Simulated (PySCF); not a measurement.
NMR shielding calculation of C3H13NSSi2

The run: NMR shielding calculation of C3H13NSSi2. Method and program: GIAO PBE0/pcSseg-1 NMR shielding, non-relativistic, gas phase (PySCF 2.14.0).

The geometry comes from this level: GFN2-xTB. It belongs to a series of runs on one base structure; here: H on N replaced by C2H5. Figures and captions count atoms from 1; the log counts them from 0 in places.

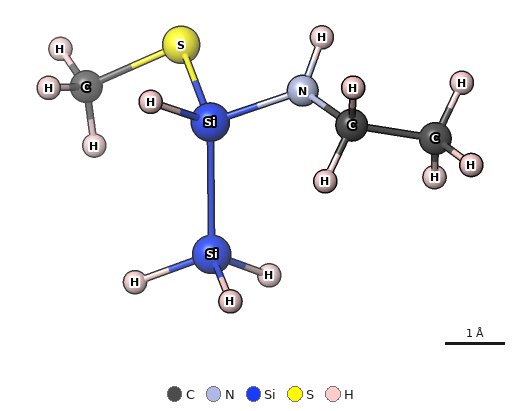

Fig. 1: The structure (ball-and-stick view, seen at a tilt).

### Summary

- outcome: converged
- total energy: −1153.446129 hartree
- HOMO: −6.60 eV
- LUMO: −0.42 eV
- dipole moment: 1.02 D
- isotropic shielding, C: 144.9 to 175.6 ppm
- isotropic shielding, N: 237.1 ppm
- isotropic shielding, Si: 359.5 to 476.5 ppm
- isotropic shielding, S: 715.6 ppm
- isotropic shielding, H: 25.6 to 31.8 ppm
- hardware: 1 CPU thread, shared host
- wall time: 70 s
- peak memory: 0.93 GiB

### The input
```
{"job": {"kind": "nmr", "xc": "PBE0", "basis": "pcSseg-1"}, "charge": 0, "multiplicity": 1}
C     -3.137768     0.316114     0.486062
C     -2.173728     0.084150    -0.672684
N     -0.935229     0.791012    -0.475687
Si     0.614791     0.115768    -0.698754
Si     0.867774    -1.784986     0.600908
S      1.887300     1.762342    -0.117866
C      3.489295     0.925980    -0.268858
H     -2.686801    -0.017536     1.417172
H     -3.370941     1.375057     0.575324
H     -4.062599    -0.231461     0.324436
H     -1.939212    -0.979318    -0.754092
H     -2.649759     0.392717    -1.613590
H     -1.055545     1.790728    -0.421136
H      0.963626    -0.094399    -2.124259
H      2.232710    -2.323864     0.548881
H      0.552975    -1.592338     2.019892
H     -0.017222    -2.844174     0.105191
H      4.257342     1.676189    -0.111525
H      3.568963     0.149831     0.486879
H      3.588880     0.498865    -1.262050
```

The first line tells a small driver script what to run in PySCF; the rest is the geometry in Å.

Launched with:
```bash
OMP_NUM_THREADS=1 python <driver script> task.json out
```

### Output
```
coarse grid: 17256 points
cycle   1  E = -1153.3532288318  dE =  4.012e-01  |g| = 4.571e-01  |ddm| = 3.907e+00
cycle   2  E = -1153.3291420831  dE =  2.409e-02  |g| = 5.714e-01  |ddm| = 1.167e+00
cycle   3  E = -1153.4051271604  dE = -7.599e-02  |g| = 7.155e-02  |ddm| = 7.262e-01
cycle   4  E = -1153.4060820493  dE = -9.549e-04  |g| = 2.972e-02  |ddm| = 9.732e-02
cycle   5  E = -1153.4062785544  dE = -1.965e-04  |g| = 5.706e-03  |ddm| = 3.320e-02
cycle   6  E = -1153.4062866419  dE = -8.087e-06  |g| = 1.650e-03  |ddm| = 9.122e-03
final grid: 150056 points
cycle   7  E = -1153.4461065104  dE = -2.939e-05  |g| = 9.572e-03  |ddm| = 2.688e-02
cycle   8  E = -1153.4460927703  dE =  1.374e-05  |g| = 1.210e-02  |ddm| = 1.959e-02
cycle   9  E = -1153.4461287738  dE = -3.600e-05  |g| = 6.425e-04  |ddm| = 1.128e-02
cycle  10  E = -1153.4461288540  dE = -8.020e-08  |g| = 2.330e-04  |ddm| = 7.659e-04
cycle  11  E = -1153.4461288649  dE = -1.087e-08  |g| = 5.460e-05  |ddm| = 2.167e-04
cycle  12  E = -1153.4461288656  dE = -6.469e-10  |g| = 2.258e-05  |ddm| = 9.342e-05
```

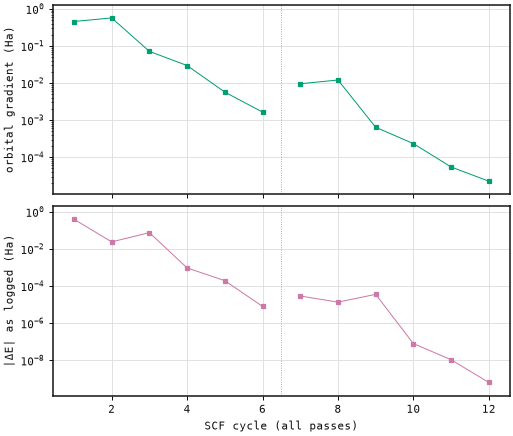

Fig. 2: Convergence of the self-consistent field: orbital gradient and size of the energy change against the SCF cycle. The dotted line marks the change from a coarse to the final integration grid. The first 6 cycles use a coarse grid, the final grid takes over at cycle 7, and the field converges after 12 cycles in all.

```
converged SCF energy = -1153.4461288656

GIAO shielding tensors (ppm)
atom      isotropic    diamagn.    paramagn.     s11        s22        s33       span
  0 C      163.867     246.361     -82.494    145.513    159.492    186.595     41.082
  1 C      144.898     243.057     -98.160    123.721    142.017    168.955     45.234
  2 N      237.108     326.894     -89.786    190.849    235.943    284.533     93.684
  3 Si     359.539     881.437    -521.898    299.971    361.506    417.141    117.169
  4 Si     476.469     882.035    -405.566    450.146    480.451    498.810     48.664
  5 S      715.591    1060.979    -345.388    595.965    653.412    897.396    301.431
  6 C      175.579     251.857     -76.278    165.528    170.835    190.374     24.847
  7 H       30.486      30.458       0.028     26.525     30.034     34.898      8.372
  8 H       30.671      29.009       1.662     26.927     28.920     36.166      9.238
  9 H       30.633      27.257       3.376     26.323     27.350     38.225     11.902
 10 H       29.116      31.710      -2.594     24.012     30.313     33.024      9.012
 11 H       28.417      28.799      -0.381     22.363     27.780     35.109     12.745
 12 H       31.791      35.844      -4.053     21.710     33.279     40.385     18.674
 13 H       25.649      30.512      -4.862     22.436     23.706     30.807      8.371
 14 H       28.368      30.151      -1.783     24.459     27.138     33.507      9.048
 15 H       28.440      30.626      -2.187     25.433     26.154     33.732      8.299
 16 H       28.270      30.378      -2.108     24.744     26.618     33.448      8.705
 17 H       29.676      28.387       1.289     23.770     26.747     38.510     14.741
 18 H       29.704      30.973      -1.268     23.366     28.706     37.041     13.675
 19 H       29.848      30.000      -0.153     24.573     27.450     37.519     12.946
```

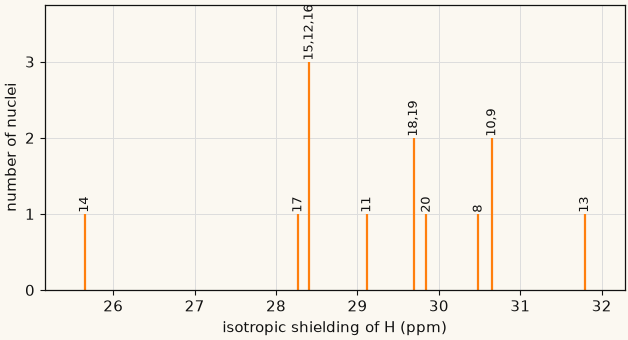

Fig. 3: Isotropic shieldings of the hydrogen nuclei in this fixed geometry, labelled by atom number; shielding grows to the right, so chemical shift grows to the left. The least shielded is H14 (25.6 ppm), the most shielded H13 (31.8 ppm).

Hardware used: one thread of Arm Neoverse N1. The machine was shared with other jobs.
